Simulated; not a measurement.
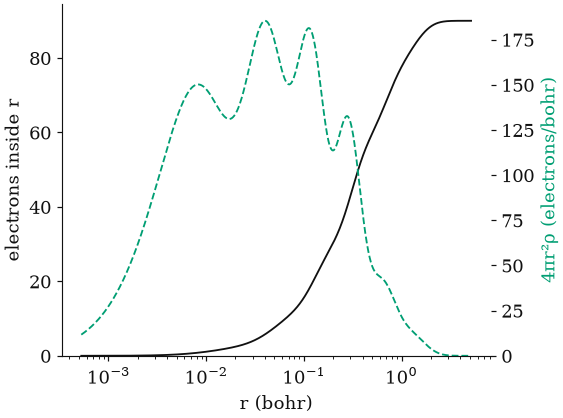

The Am⁵⁺ ion in the configuration [Rn] 5f4 (5f5/2: 4). Computed with the in-house radial solver: Dirac Kohn-Sham, BLYP, spin-unpolarised, spherical densities, finite nucleus.

The plot shows the number of electrons inside radius r (solid) and the radial density 4πr²ρ (dashed).

**Describe it and give its main numbers.**

The count levels off at 90 electrons. Half of them lie within 0.316 bohr, 90 % within 1.18 bohr and 99 % within 2.19 bohr. The radial density has minima at 0.0173, 0.0707 and 0.198 bohr, where the count stands at 2.1, 10.9 and 30.2; these part the shells that the density resolves.

The run behind this needed 0.21 s of wall time on one thread (processor not recorded).
